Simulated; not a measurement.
# Phonon branches of Ti₂CO₂

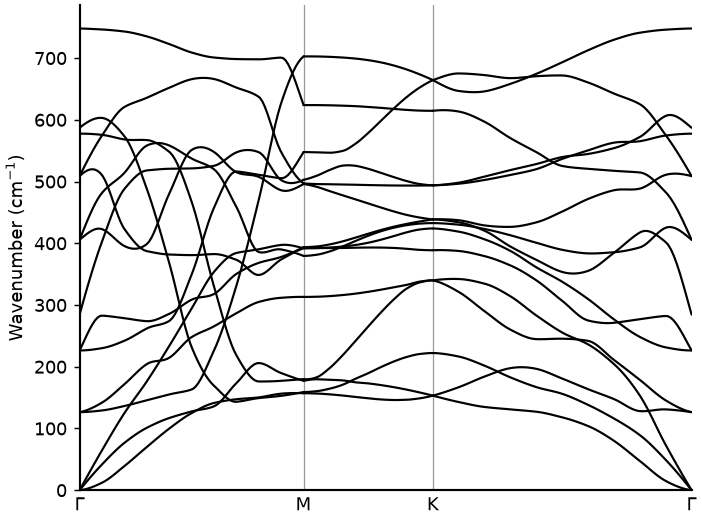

A single layer of Ti₂CO₂ with a hexagonal cell, 4.4 Å from its lowest to its highest nuclei, with a = 3.029 Å in the plane. Frequencies computed with PBE from force constants that density-functional perturbation theory gave on 4 × 4 × 1 wavevectors (a plane-wave cutoff of 420 eV and 20 × 20 × 1 k-points).

The primitive cell holds five atoms, which makes 15 branches: three acoustic ones and 12 optical ones. The highest frequency on these lines is 748 cm⁻¹, at Γ. The zero-point energy comes to 72 meV per atom.

Measured cost: 33 min on 4 threads of Arm Neoverse V1, shared host (DFPT phonons, PBE, Ti2CO2, 5 atoms, k-mesh 20×20×1, cutoff 420 eV, q-mesh 4×4×1).
